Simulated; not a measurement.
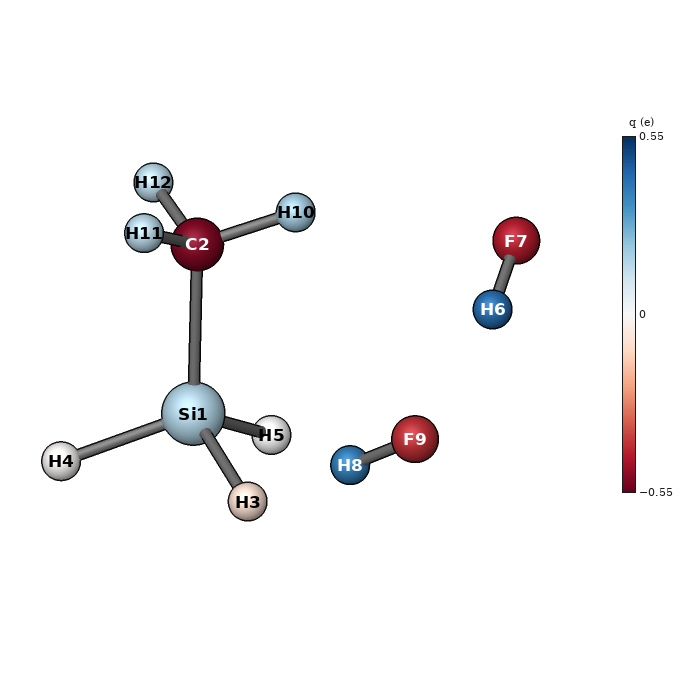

Atoms are coloured by their Mulliken charges. The geometry was computed by an optimisation with PBE0-D4/def2-TZVP. Method: RKS PBE0-D4/def2-TZVP.

Give the Mulliken charges atom by atom.

| atom | value (e) |
| --- | --- |
| Si1 | 0.16 |
| C2 | −0.51 |
| H3 | −0.08 |
| H4 | −0.01 |
| H5 | 0.00 |
| H6 | 0.42 |
| F7 | −0.43 |
| H8 | 0.38 |
| F9 | −0.40 |
| H10 | 0.18 |
| H11 | 0.15 |
| H12 | 0.15 |

Mulliken values depend strongly on the basis set and can even reverse the polarity of a bond.

Cost: the PBE0-D4/def2-TZVP run behind this (12 atoms in its input) took 73 s on 4 threads (processor not recorded). The program was a development build.
